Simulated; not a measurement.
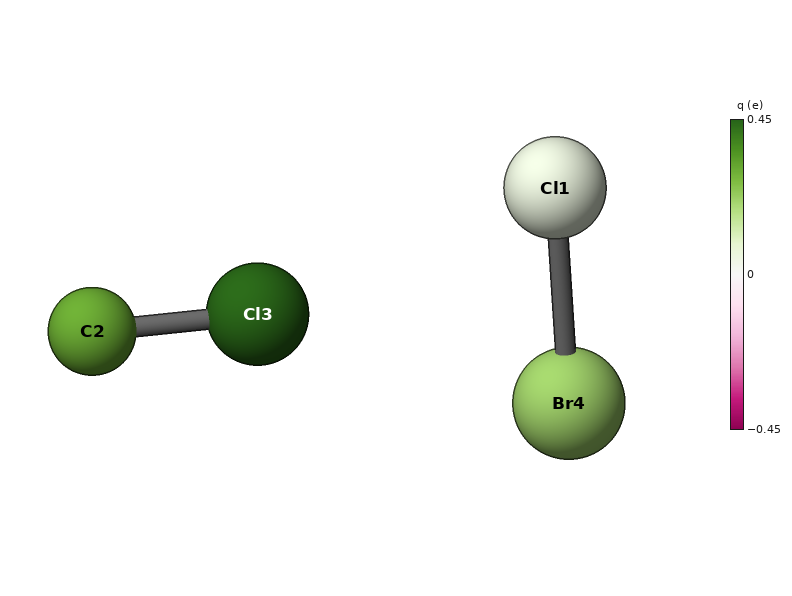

Atoms are coloured by their Mulliken charges. State: charge +1, singlet. Computed geometry: PBE-D4/def2-SVP optimisation. No frequency run is at hand to confirm it as a minimum. Level of theory: RKS PBE-D4/def2-SVP.

List the Mulliken charges.

```
atom  value (e)
 Cl1       0.05
  C2       0.30
 Cl3       0.44
 Br4       0.21
```

Mulliken values depend strongly on the basis set and can even reverse the polarity of a bond.

Time and hardware: the run behind this (4 atoms in its input) needed 34 s (wall time) on 2 threads of Arm Neoverse V2. The host was shared with other jobs. The program was a development build.
